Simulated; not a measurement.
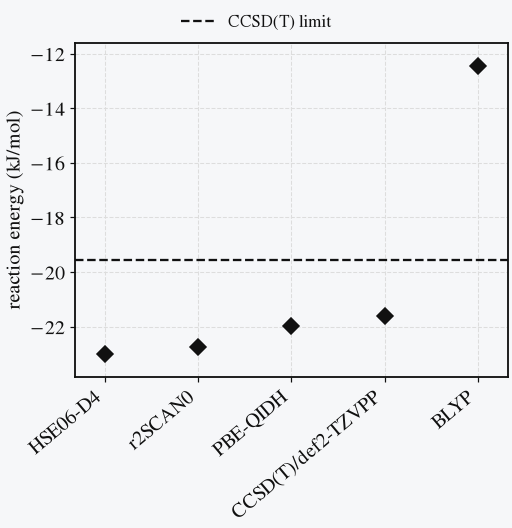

Electronic reaction energy of CH₄OZn (O[CH2][ZnH]) + AlH₂SBr ([SH][AlH][Br]) → CH₄AlBrOS (O[CH2][Al]([SH])[Br]) + ZnH₂ ([ZnH2]) (SMILES in brackets) at several levels (functionals in def2-TZVPP unless a basis is named), isolated molecules at PBE0-D4 triple-zeta geometries, minima by their frequencies, no zero-point or thermal terms. The line is frozen-core CCSD(T) at the basis limit (MP2 extrapolated from triple and quadruple zeta, plus CCSD(T) less MP2 in a smaller set). Choice of cores on heavy atoms: Zn/Cu 3s3p. PBE-QIDH holds a correlation term that converges slowly with the basis, so part of the distance to the limit is basis error. No dispersion term is added to r2SCAN0, PBE-QIDH and BLYP. The distance of CCSD(T)/def2-TZVPP to the limit includes basis error.

Q: Which level comes closest to the line (CCSD(T) limit), and which misses most?

A: Closest CCSD(T)/def2-TZVPP (−21.6 kJ/mol), against −19.6 kJ/mol; farthest BLYP (−12.5 kJ/mol).

Q: What range do the values span, the line included?

A: From −23.0 kJ/mol (HSE06-D4) to −12.5 kJ/mol (BLYP).

Known limits of this run: no scalar relativity up to krypton; outer-core shells are correlated without core-valence functions, which makes the correlated values less sure; one conformer of each flexible molecule.
